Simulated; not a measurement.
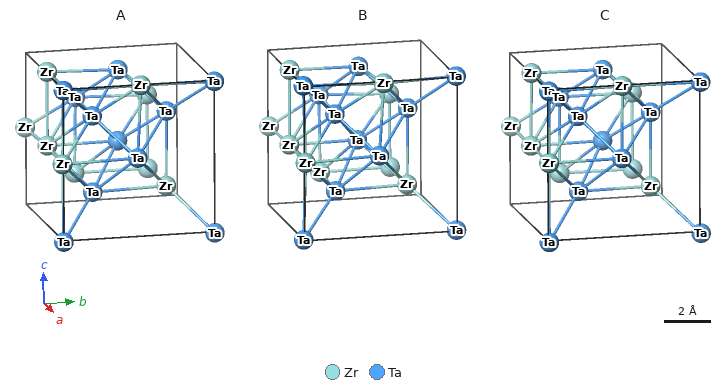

3 geometries from one relaxation of a crystal of ZrTa (a generated structure, set up in P1) (coarse preliminary run), in shuffled order. The picture is a ball-and-stick view of the cell of the calculation, reduced to other axes, seen slightly off an axis. Lengths and directions refer to the drawn axes.

Case: elements placed on the bcc lattice at random, relaxed further on a centred mesh.

Theory: DFT PBE, scalar-relativistic, plane waves, PAW. Set-up: plane-wave cutoff 420 eV; k-point mesh 3 × 3 × 3; occupations gaussian; smearing width 0.1 eV; no spin polarisation; cell and atoms relaxed; force threshold 0.04 eV/Å; at most 25 steps.

### Put them in the order of the run, from the start to the converged end.

B, A, C. They are steps 0, 1, 8, at +13.5 meV per atom, +7.4 meV per atom relative to the last. The largest moves relative to the cell, 0.20 Å, are those of Zr atoms. Largest moves by element: Zr 0.20 Å, Ta 0.17 Å. The drawn cell changes as follows: a 6.745 → 6.883 Å (+2.0 %), b 6.981 → 6.925 Å (−0.8 %), c 7.009 → 6.886 Å (−1.8 %), α 90.0° → 90.2°, β 90.5° → 90.1°, γ 90.8° → 90.2°; the volume changes by −0.5 %. Among the contacts that change: Ta–Zr 3.655 → 3.344 Å, Ta–Zr 3.115 → 3.409 Å, Ta–Zr 3.330 → 3.582 Å, Ta–Zr 3.329 → 3.081 Å. The space group stays P1 (No. 1). Over 5 accepted moves (8 points after the start) the energy falls by 13.5 meV per atom. Largest force component: 0.47 eV/Å at the start, 0.021 eV/Å at the end. Pressure: 0.24 GPa at the start and −0.02 GPa at the end. The line search rejected the trial steps at points 3, 6 of the run. At 1 point the geometry stayed and the basis and grid were re-selected for the new cell (energy shift of less than 0.05 meV per atom at most each time). The run took 2.4 min on 4 threads of AMD EPYC 7R43 64-Core Processor (Zen 3), on a shared host, peak memory 1.4 GiB.
